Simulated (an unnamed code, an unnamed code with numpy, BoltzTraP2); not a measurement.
# RbZnBr3 (invented, started as perovskite): band edges, effective masses and transport, part 2 of 3

How do electrons and holes move in RbZnBr3 (invented, started as perovskite)? Find the band edges, their curvature and the transport coefficients against doping.

unnamed code; DFT PBEsol, scalar-relativistic, plane waves, PAW.

So far, gap on the ground-state mesh (eV): step 3 (relaxing the structure, smearing width 0.1 eV) 0.156; step 4 (smearing width 0.01 eV) 0.153; step 5 (smearing width 0.01 eV, other force threshold) 0.155. The relaxed cell has a = 5.199 Å (conventional setting).

## 6. Band mesh and path

A mesh of 10×10×10 points at fixed density shows where the extrema lie and feeds the interpolation.

The input, input.yaml:

```yaml
crystal:
  lattice:
    - [5.1993760199, 0.0, 0.0]
    - [0.0, 5.1993760199, 0.0]
    - [0.0, 0.0, 5.1993760199]
  atoms:
    - { symbol: Rb, position: [0.0, 0.0, 0.0] }
    - { symbol: Zn, position: [0.5, 0.5, 0.5] }
    - { symbol: Br, position: [0.5, 0.5, 0.0] }
    - { symbol: Br, position: [0.5, 0.0, 0.5] }
    - { symbol: Br, position: [0.0, 0.5, 0.5] }
kpoints:
  mp_grid: { grid: [8, 8, 8] }
  band_path:
    path:
      - [[0.0, 0.0, 0.0], [0.0, 0.5, 0.0], [0.5, 0.5, 0.0], [0.0, 0.0, 0.0], [0.5, 0.5, 0.5], [0.0, 0.5, 0.0]]
      - [[0.5, 0.5, 0.5], [0.5, 0.5, 0.0]]
    npoints: 8
hamiltonian:
  xc: pbesol
scf:
  occupations: { method: gaussian, width: 0.01 }
  n_extra_bands: 11
output:
  eigenvalues: true
  boltztrap: { nscf_kmesh: [10, 10, 10] }
checkpoint:
  read: start.run
  write: ck
  compress: false
  write_wavefunctions: false
  write_every: 100000
```

Launch:

```bash
dft run input.yaml --threads 4 --pin off --max-ram 9216MiB --backend cpu --events-out ev --progress --plain --runs-dir out
```

Numbers of over 12 decimals in the logs are rounded to 6 here.

Output:

```text
Warning: checkpoint.read: basis.xc_grid differs: saved 2, current 1 (points along each axis for each point of the dense box; where the key is left out runs that use forces, runs that use the stress, dielectric runs by a finite field, finite-displacement phonons, runs of phonons.displacement_patterns under a GGA or a meta-GGA, phonons by method: dfpt, dielectric runs by the response, runs on support functions, runs on [...]
[...]
Crystal: 5 atoms, lattice volume = 140.557 Å³
Basis set: ecut = 420 eV, 2777 PW (Γ)
Bands: 32, of which v1, the nominal top of the filled ones, is band 21 counted from 1 (20 counted from 0)
Symmetry: 48 space group operations
[...]
k-points: 35 of 512
[...]
SCF iter   3: F=-14713.082300 eV  HF=-14713.082300 eV  |F-HF|=2.42e-10  |Δ(HF+E_count)|=   1.25e-9  Δρ=4.13e-7  dr2=1.75e-10  ethr=1.47e-12  ⟨swp⟩=1.1  Hψ=2921  notcnv=0
SCF 1 converged in 3 iterations: F = -14713.082300 eV  dr2 = 1.75e-10
[...]
NSCF: frozen V_eff on 50 k-points
[...]
SCF converged after 3 iterations
Free energy (F): -14713.082300 eV
[...]
Internal energy: -14713.082300 eV  (E = F + TS)
E sigma→0 (E₀):  -14713.082300 eV
Fermi energy:    3.758332 eV
[...]
--- Band table (eV; the first three rows and the last of 35) ---
  k-point 0: bands = [... 17 lower, 2.7769, 3.1821, 3.1821, 3.1821, 3.8352, 8.2231, 9.4423, 9.4423, ... 7 higher]
  k-point 1: bands = [... 17 lower, 2.7412, 2.7871, 3.1393, 3.1393, 4.3916, 8.4612, 9.5740, 9.6492, ... 7 higher]
  k-point 2: bands = [... 17 lower, 2.6450, 2.6450, 3.0470, 3.0470, 5.3759, 9.0805, 9.9308, 10.2007, ... 7 higher]
  k-point 34: bands = [... 17 lower, 3.4260, 3.6807, 3.6807, 3.6807, 8.7107, 8.7107, 8.7107, 9.3444, ... 7 higher]
```

Elapsed: 3.5 s, on 4 threads of Intel Xeon Platinum 8488C (Sapphire Rapids), shared host; peak memory 0.52 GiB; 13 s of CPU time.

This step gave:

```
gap on the ground-state mesh : 0.1545 eV
```

Electronic bands along the path, in eV, zero at the Fermi level of the run; v1 is the highest filled band, c1 the lowest empty one:

```csv
point,v4,v3,v2,v1,c1,c2,c3
Γ,-0.98,-0.58,-0.58,-0.58,0.08,4.46,5.68
X,-1.27,-1.27,-0.82,-0.82,3.37,6.23,6.67
M,-1.39,-1.39,-0.35,-0.11,5.17,5.98,5.98
Γ,-0.98,-0.58,-0.58,-0.58,0.08,4.46,5.68
R,-0.33,-0.08,-0.08,-0.08,4.95,4.95,4.95
X,-1.27,-1.27,-0.82,-0.82,3.37,6.23,6.67
jump to R,-0.33,-0.08,-0.08,-0.08,4.95,4.95,4.95
M,-1.39,-1.39,-0.35,-0.11,5.17,5.98,5.98
```

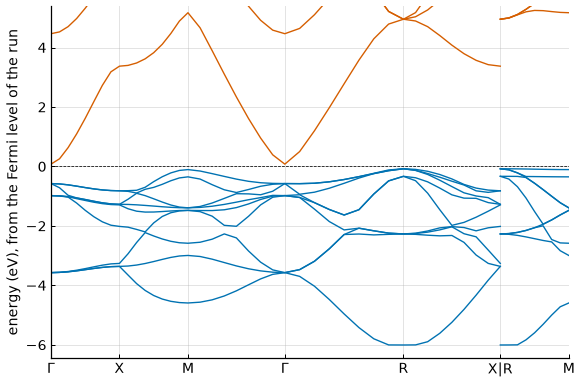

Electronic bands along the path; lines of filled and empty bands in two colours.

On this path the gap is indirect, 0.15 eV, with the valence top at R and the conduction bottom at Γ. The least direct gap is 0.65 eV.

## 7. Curvature at the band edges

Central differences along 13 directions give the curvature at each extremum. Two step lengths are used, which the caption names.

input.yaml, the sections that differ from step 6:

```yaml
kpoints:
  mp_grid: { grid: [8, 8, 8] }
output:
  eigenvalues: true
  eigenstates:
    kpoints:
      - [0.0, 0.0, 0.0]
      - [0.006620051, 0.0, 0.0]
      - [0.0, 0.006620051, 0.0]
      - [0.0, 0.0, 0.006620051]
      - [0.004681083, 0.004681083, 0.0]
      - [0.004681083, -0.004681083, 0.0]
      - [0.004681083, 0.0, 0.004681083]
      - [0.004681083, 0.0, -0.004681083]
      [... 98 more points cut here ...]
# crystal, hamiltonian, scf, checkpoint: as in step 6
```

Output:

```text
[...]
Crystal: 5 atoms, lattice volume = 140.557 Å³
Basis set: ecut = 420 eV, 2777 PW (Γ)
Bands: 32, of which v1, the nominal top of the filled ones, is band 21 counted from 1 (20 counted from 0)
Symmetry: 48 space group operations
[...]
k-points: 35 of 512
[...]
SCF iter   3: F=-14713.082300 eV  HF=-14713.082300 eV  |F-HF|=2.42e-10  |Δ(HF+E_count)|=   1.25e-9  Δρ=4.13e-7  dr2=1.75e-10  ethr=1.47e-12  ⟨swp⟩=1.1  Hψ=2921  notcnv=0
SCF 1 converged in 3 iterations: F = -14713.082300 eV  dr2 = 1.75e-10
[...]
SCF converged after 3 iterations
Free energy (F): -14713.082300 eV
[...]
Internal energy: -14713.082300 eV  (E = F + TS)
E sigma→0 (E₀):  -14713.082300 eV
Fermi energy:    3.758332 eV
[...]
--- Band table (eV; the first three rows and the last of 35) ---
  k-point 0: bands = [... 17 lower, 2.7769, 3.1821, 3.1821, 3.1821, 3.8352, 8.2231, 9.4423, 9.4423, ... 7 higher]
  k-point 1: bands = [... 17 lower, 2.7412, 2.7871, 3.1393, 3.1393, 4.3916, 8.4612, 9.5740, 9.6492, ... 7 higher]
  k-point 2: bands = [... 17 lower, 2.6450, 2.6450, 3.0470, 3.0470, 5.3759, 9.0805, 9.9308, 10.2007, ... 7 higher]
  k-point 34: bands = [... 17 lower, 3.4260, 3.6807, 3.6807, 3.6807, 8.7107, 8.7107, 8.7107, 9.3444, ... 7 higher]
```

The job ended after 4 s (4 threads; peak memory 0.59 GiB).

Numbers from this step:

| Quantity | Value |
| --- | --- |
| gap | 0.1545 eV |
| least direct gap at the extrema | 0.6532 eV |

Principal masses from central differences at 0.008 and 0.03 1/Å; none where several bands meet, where no mass tensor could be fitted or where the gap at the point is too small for a parabola. Band extrema:

```csv
band,point,k1,k2,k3,valleys in the zone,degeneracy,E - E_VBM (eV),direct gap there (eV),m1 (m_e),m2 (m_e),m3 (m_e),DOS mass of one valley (m_e),conductivity mass (m_e),non-parabolicity (1/eV)
conduction,Γ,0,0,0,1,1,0.1545,0.6532,0.0997,0.0997,0.0997,0.0997,0.0997,1.2
valence,R,-0.5,-0.5,-0.5,1,3,0,5.03,-,-,-,-,-,-
```

Cartesian directions of the cell. Directional masses, by row:

```csv
band,point,branch from the edge,offset from the edge (eV),m along 100 (m_e),m along 010 (m_e),m along 001 (m_e),m along 110 (m_e),m along 101 (m_e),m along 011 (m_e),m along 111 (m_e)
conduction,Γ,1,0,0.0996,0.0996,0.0996,0.0997,0.0997,0.0997,0.0997
valence,R,1,0,19.7,19.7,19.7,2.04,2.04,2.04,1.57
valence,R,2,0,0.601,0.601,0.601,0.82,0.82,0.82,0.745
valence,R,3,0,0.601,0.601,0.601,0.602,0.602,0.602,0.745
```

Band alignment, in eV, zero at the valence-band maximum:

```csv
,energy (eV)
conduction Γ,0.15
valence R,0.00
valence R,0.00
valence R,0.00
```

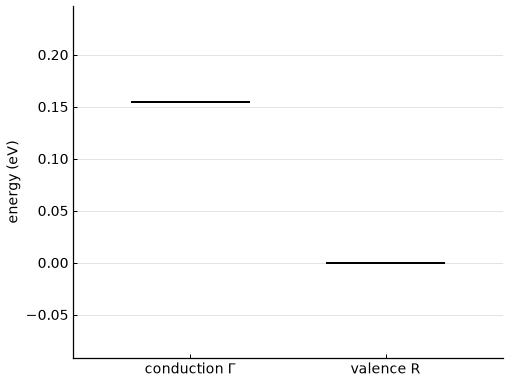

Band alignment.

The refined gap is 0.154 eV, within a few meV of the value on the ground-state mesh. The valence top is threefold here, which spin–orbit coupling would split.

## 8. Boltzmann transport at constant relaxation time

The bands are interpolated by star functions and summed on a fine mesh. With rigid bands and one relaxation time τ, the Seebeck coefficient is free of τ and the conductivities scale with it.

This step: DFT PBEsol, scalar-relativistic, plane waves, PAW (unnamed code with numpy post-processing).

This step gave:

| Property | Result |
| --- | --- |
| hole density-of-states mass at 300 K | 5.26 m_e, all valleys |
| electron density-of-states mass at 300 K | 0.113 m_e, all valleys; rough where light |
| gap used | 0.1545 eV |

Rigid bands, constant relaxation time; rows that the mesh does not resolve are left out; x, y and z agree. Transport, by row, the first 40 of 42 rows:

```csv
T (K),"doping (cm^-3, + holes)",mu - E_VBM (eV),S x (uV/K),sigma/tau x (1/(Ω m s)),kappa_e/tau x (W/(m K s)),S² sigma/tau x (W/(m K² s)),"R_H, B along z (cm³/C)",Lorenz number (1e-8 V²/K²),conductivity mass (m_e),minority/majority carriers,mean S with tau ~ 1/DOS (uV/K)
300,-3.00e20,1.002,-12.5,3.12e19,2.32e14,4.88e9,-0.0208,2.48,0.271,1.50e-17,-1.1
300,-1.00e20,0.6498,-23.5,1.35e19,9.71e13,7.44e9,-0.0619,2.4,0.209,3.70e-11,-5.7
300,-3.00e19,0.4145,-39.5,5.18e18,3.71e13,8.10e9,-0.209,2.39,0.163,1.10e-6,-21.7
300,-1.00e18,0.1753,-173.6,3.16e17,3.75e12,9.52e9,-4.48,3.95,-,0.26,-148.4
300,-1.00e17,0.157,-168.8,1.99e17,4.66e12,5.67e9,-6.81,7.81,-,0.87,-192.3
300,1.00e17,0.1532,-160.3,1.81e17,5.01e12,4.65e9,-7.35,9.23,-,0.88,-202.7
300,1.00e18,0.1383,-78.8,1.31e17,6.69e12,8.12e8,-8.7,17.1,-,0.3,-243.8
300,3.00e18,0.1174,181.2,1.13e17,7.97e12,3.70e9,-5.34,23.6,-,0.066,-303
300,1.00e19,0.0877,426.3,2.13e17,5.09e12,3.88e10,-0.129,7.94,1.33,0.007,-361.9
300,3.00e19,0.0589,396.7,5.92e17,4.35e12,9.31e10,0.136,2.45,1.43,7.80e-4,-213.8
300,1.00e20,0.0257,302.4,1.94e18,1.00e13,1.78e11,0.0478,1.72,1.45,6.60e-5,137.3
300,3.00e20,-0.0084,212.1,5.73e18,2.96e13,2.58e11,0.0158,1.72,1.48,5.80e-6,170
300,1.00e21,-0.0594,121,1.81e19,1.04e14,2.64e11,0.00445,1.92,1.56,2.40e-7,99.4
600,-3.00e20,0.9978,-27.9,3.12e19,4.54e14,2.44e10,-0.0206,2.42,0.271,1.20e-8,-4.7
600,-1.00e20,0.6422,-45,1.33e19,1.90e14,2.70e10,-0.0626,2.38,0.211,3.40e-5,-15.3
600,-3.00e19,0.4041,-79,5.09e18,7.14e13,3.18e10,-0.207,2.34,0.168,0.011,-46.1
600,-1.00e19,0.294,-105.2,2.46e18,5.01e13,2.72e10,-0.472,3.4,-,0.22,-81.7
600,-3.00e18,0.2568,-100.3,1.81e18,5.67e13,1.82e10,-0.635,5.21,-,0.66,-109.4
600,-1.00e18,0.2475,-94.7,1.68e18,6.01e13,1.51e10,-0.679,5.96,-,0.87,-115.8
600,-1.00e17,0.2436,-91.5,1.63e18,6.17e13,1.36e10,-0.696,6.33,-,0.99,-118.7
600,1.00e17,0.2427,-90.7,1.62e18,6.21e13,1.33e10,-0.7,6.41,-,0.99,-119.3
600,1.00e18,0.2389,-86.9,1.57e18,6.38e13,1.18e10,-0.716,6.79,-,0.88,-122.1
600,3.00e18,0.231,-77.1,1.47e18,6.77e13,8.75e9,-0.747,7.67,-,0.69,-128.3
600,1.00e19,0.208,-29.8,1.26e18,8.11e13,1.12e9,-0.787,10.7,-,0.33,-148.1
600,3.00e19,0.1669,129,1.15e18,9.81e13,1.92e10,-0.527,14.2,-,0.085,-189.1
600,1.00e20,0.1072,306,2.01e18,7.58e13,1.88e11,-0.039,6.29,1.42,0.01,-245.3
600,3.00e20,0.0464,279.3,5.35e18,7.57e13,4.17e11,0.0102,2.36,1.58,0.0012,-168.9
600,1.00e21,-0.0315,190.2,1.71e19,1.93e14,6.19e11,0.00391,1.88,1.65,8.00e-5,69.3
900,-1.00e20,0.6309,-66.7,1.32e19,2.80e14,5.86e10,-0.0626,2.36,0.215,0.0044,-26.2
900,-3.00e19,0.4167,-91.1,5.91e18,1.75e14,4.90e10,-0.165,3.29,-,0.19,-64.3
900,-1.00e19,0.3554,-84.4,4.44e18,1.95e14,3.16e10,-0.222,4.88,-,0.61,-84.2
900,-3.00e18,0.3371,-76.8,4.07e18,2.08e14,2.40e10,-0.239,5.68,-,0.87,-91.7
900,-1.00e18,0.3323,-74.1,3.98e18,2.12e14,2.19e10,-0.244,5.93,-,0.95,-95.3
900,-1.00e17,0.3301,-72.8,3.94e18,2.14e14,2.09e10,-0.246,6.04,-,1,-96.7
900,1.00e17,0.3296,-72.5,3.94e18,2.15e14,2.07e10,-0.246,6.06,-,1,-96.9
900,1.00e18,0.3275,-71.1,3.90e18,2.17e14,1.97e10,-0.248,6.18,-,0.95,-98.3
900,3.00e18,0.323,-68,3.82e18,2.21e14,1.77e10,-0.251,6.43,-,0.87,-100.9
900,1.00e19,0.308,-55.4,3.58e18,2.37e14,1.10e10,-0.262,7.34,-,0.65,-107.6
900,3.00e19,0.2734,-9.2,3.17e18,2.78e14,2.67e8,-0.266,9.75,-,0.32,-124.8
900,1.00e20,0.2029,151.3,3.16e18,3.28e14,7.22e10,-0.149,11.5,-,0.07,-165.9
```

Mean of the diagonal. The Seebeck coefficient by p-type doping:

```csv
p-type doping (cm^-3),300 K (μV/K),600 K (μV/K),900 K (μV/K)
1.0e17,-160,-90.7,-72.5
1.0e18,-78.8,-86.9,-71.1
3.0e18,181,-77.1,-68
1.0e19,426,-29.8,-55.4
3.0e19,397,129,-9.2
1.0e20,302,306,151
3.0e20,212,279,272
1.0e21,121,190,231
```

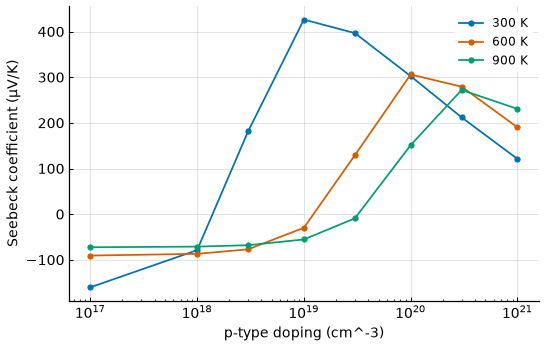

Seebeck coefficient against p-type doping.

The density of states has structure finer than the step of the table below, so its rows give means over 0.25 eV, whole bins alone (the curve runs from -1.5 to 1.64 eV). Peaks (eV: height): -1.460: 5.70, -1.180: 8.15, -0.500: 10.1.

Table of density of states by energy, zero at the valence-band maximum; means over each step:

```csv
energy (eV),density of states (states/eV/cell)
-1.25,5.69
-1.00,5.93
-0.75,7.69
-0.50,8.51
-0.25,5.31
0.00,1.34
0.25,0.0121
0.50,0.0383
0.75,0.0689
1.00,0.105
1.25,0.141
1.50,0.184
```

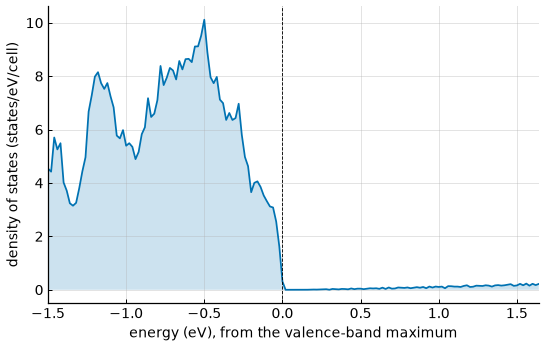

Density of states, plotted against energy.

The hot, lightly doped rows show conduction by both carriers. Its onset is set by the gap, which a semilocal level does not get right.

Settings: bands on 10×10×10 points, 416 star functions (5 a point), sums on 70×70×70; no shift of the gap.

The thermal density-of-states mass of electrons, 0.11 mₑ, differs from 0.100 mₑ from the curvature and the valley count: higher valleys or non-parabolic bands add states within kT.

(Continued in part 3 of 3.)

[Launcher and loader lines and one remark on files are left out of these logs.]

[Logs are printed without paths, hosts, clocks, repeated set-up lines and the standing remarks that a program may print on its own settings, such as how far it seeks lower states.]

[Hosts, paths, dates, database ids (printed as entryN), source tags and the programs' standing remarks are cut or masked in the printed files.]
